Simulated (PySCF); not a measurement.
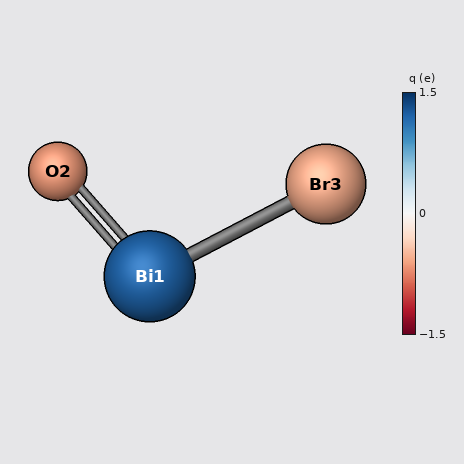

Atoms are coloured by their atomic polar tensor charges. The geometry was computed by an optimisation with PBE0/def2-TZVP with core potentials. Level of theory: RKS-based PBE0, Bi def2-TZVP with ECP60, O def2-TZVP, Br def2-TZVP; scalar-relativistic core potentials; density fitting (PySCF 2.14.0).

List the atomic polar tensor charges.

```
atom  value (e)
 Bi1       1.20
  O2      −0.64
 Br3      −0.56
```

The PySCF run behind this (3 atoms in its input) needed 38 s of wall time on 2 threads of AMD EPYC 9R45 (Zen 5). The host was shared with other jobs, which can slow a run.
